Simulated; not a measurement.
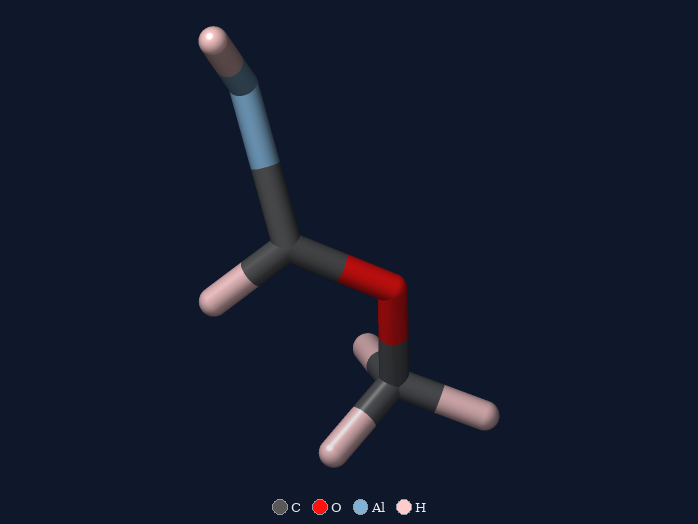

The geometry was computed by an optimisation with PBE0-D4/def2-TZVP. No frequency run is at hand to confirm it as a minimum. Level of theory: RKS PBE0-D4/def2-TZVPP.

Give the dispersion correction at this level.

−12.5 kJ/mol.

What is the HOMO energy (Kohn–Sham orbital)?

−5.05 eV.

What is the HOMO–LUMO gap?

3.17 eV.

Cost: the PBE0-D4/def2-TZVPP run behind this (9 atoms in its input) took 3 s of wall time on 2 threads of Arm Neoverse V2. The host was shared, so the time is rough. The program was a development build.
